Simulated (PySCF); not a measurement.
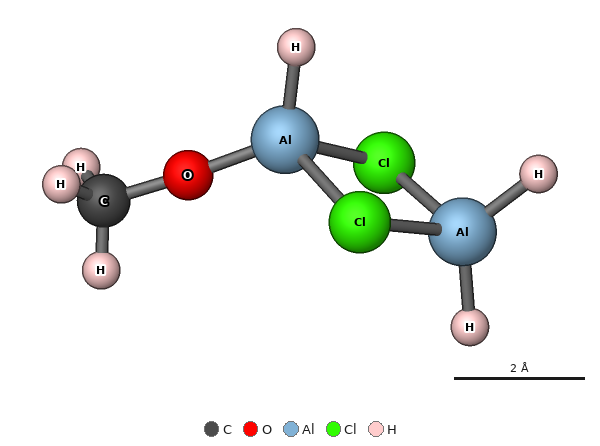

Figure 1. The input geometry (ball-and-stick view, seen at a tilt). Sticks mark near contacts.

# NMR shielding calculation, with input and output: CH$_{6}$Al$_{2}$Cl$_{2}$O

System: CH$_{6}$Al$_{2}$Cl$_{2}$O, SMILES C[O][AlH-]1[Cl+][AlH2-][Cl+]1.
Method: GIAO LC-wPBE/3-21G NMR shielding, non-relativistic, gas phase (PySCF 2.14.0).

The geometry comes from this level: GFN2-xTB. It belongs to a series of runs on one base structure; here: LC-wPBE/3-21G; guess vsap; conv 1e-08. Figures and captions count atoms from 1; the log counts them from 0 in places.

### Input
```
{"job": {"kind": "nmr", "xc": "LC-wPBE", "basis": "3-21G", "pop": true, "scf": {"guess": "vsap", "conv": 1e-08}}, "charge": 0, "multiplicity": 1}
C     -2.566958    -0.913547     0.106894
O     -1.401805    -0.141018     0.061539
Al    -0.091596     0.840918    -0.010053
Cl     1.295117     0.682430     1.707458
Al     2.918508     0.207252     0.335288
Cl     1.531653     0.139867    -1.342499
H     -2.338785    -1.918514     0.466932
H     -3.289926    -0.447540     0.779328
H     -3.003738    -0.979848    -0.891519
H     -0.285547     2.317127    -0.289631
H      3.401796    -1.228912     0.627504
H      3.832479     1.441099     0.187450
```

The first line tells a small driver script what to run in PySCF; the rest is the geometry in Å.

Launched with:
```bash
OMP_NUM_THREADS=1 python <driver script> task.json out
```

### What the program printed
```
final grid: 101920 points
cycle   1  E = -1513.2194639635  dE =  3.572e-02  |g| = 2.011e+00  |ddm| = 4.528e+00
cycle   2  E = -1513.2377559430  dE = -1.829e-02  |g| = 2.307e+00  |ddm| = 3.980e+00
cycle   3  E = -1514.0692876268  dE = -8.315e-01  |g| = 2.407e-01  |ddm| = 1.285e+00
cycle   4  E = -1514.0823504977  dE = -1.306e-02  |g| = 6.689e-02  |ddm| = 2.665e-01
cycle   5  E = -1514.0833363899  dE = -9.859e-04  |g| = 8.490e-03  |ddm| = 5.123e-02
cycle   6  E = -1514.0833969484  dE = -6.056e-05  |g| = 1.483e-03  |ddm| = 2.933e-02
cycle   7  E = -1514.0833989912  dE = -2.043e-06  |g| = 3.761e-04  |ddm| = 6.297e-03
cycle   8  E = -1514.0833990271  dE = -3.587e-08  |g| = 1.189e-04  |ddm| = 8.445e-04
cycle   9  E = -1514.0833990339  dE = -6.738e-09  |g| = 1.823e-05  |ddm| = 2.950e-04
converged SCF energy = -1514.0833990339

GIAO shielding tensors (ppm)
atom      isotropic    diamagn.    paramagn.     s11        s22        s33       span
  0 C      162.614     238.496     -75.883    139.277    140.599    207.965     68.688
  1 O      335.298     400.125     -64.827    275.336    350.777    379.782    104.446
  2 Al     573.123     790.227    -217.104    523.128    549.882    646.360    123.232
  3 Cl    1000.588    1143.297    -142.710    897.113    954.525   1150.124    253.010
  4 Al     512.511     794.959    -282.448    469.578    486.869    581.088    111.510
  5 Cl    1000.456    1143.016    -142.560    897.179    954.094   1150.094    252.915
  6 H       28.700      27.755       0.945     23.322     26.992     35.787     12.465
  7 H       28.687      27.246       1.441     23.527     26.578     35.955     12.428
  8 H       28.711      27.414       1.297     23.588     26.624     35.922     12.334
  9 H       28.247      30.029      -1.782     23.836     25.051     35.855     12.020
 10 H       27.841      28.829      -0.989     24.105     25.180     34.237     10.133
 11 H       27.850      29.082      -1.233     24.102     25.246     34.201     10.099
```

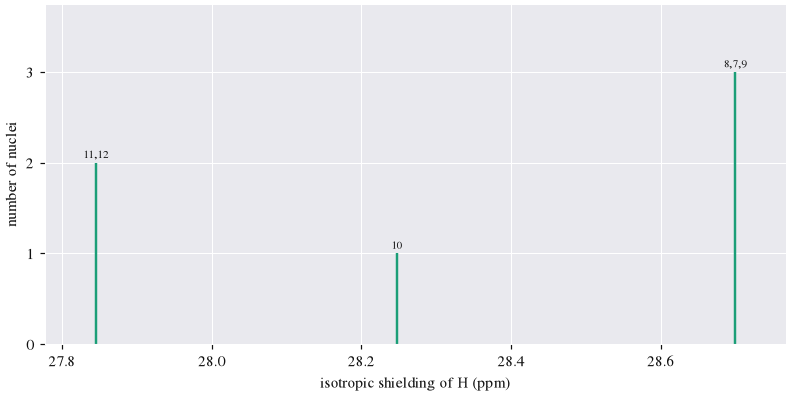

Figure 2. Isotropic shieldings of the hydrogen nuclei in this fixed geometry, labelled by atom number; shielding grows to the right, so chemical shift grows to the left. The least shielded is H11 (27.8 ppm), the most shielded H9 (28.7 ppm).

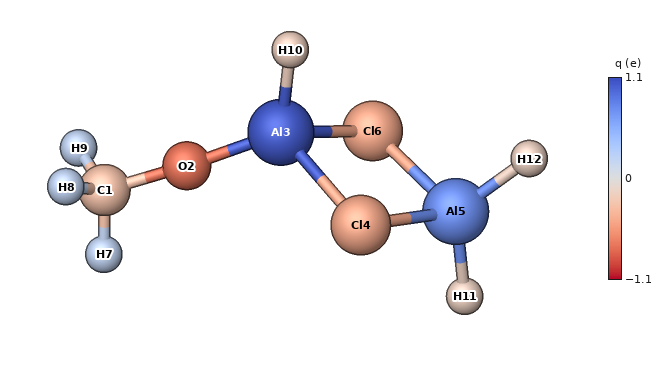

Figure 3. Mulliken charges, as the colour of each atom (ball-and-stick view, seen at a tilt; atoms are numbered from 1 in the order of the input). By element: C −0.28, O −0.72, Al +0.73 to +1.01, Cl −0.44 and H −0.17 to +0.20 e.

### Results in brief

```csv
quantity,value
outcome,converged
total energy,−1514.083399 hartree
HOMO,−10.65 eV
LUMO,1.72 eV
dipole moment,1.76 D
"isotropic shielding, C",162.6 ppm
"isotropic shielding, O",335.3 ppm
"isotropic shielding, Al",512.5 to 573.1 ppm
"isotropic shielding, Cl",1000.5 to 1000.6 ppm
"isotropic shielding, H",27.8 to 28.7 ppm
hardware,"1 CPU thread, shared host"
wall time,6.1 s
peak memory,0.49 GiB
```

### Notes

Settings noted for this run: LC-wPBE/3-21G; guess vsap; conv 1e-08.

Hardware used: one thread of AMD EPYC 9R45. The machine was shared with other jobs.
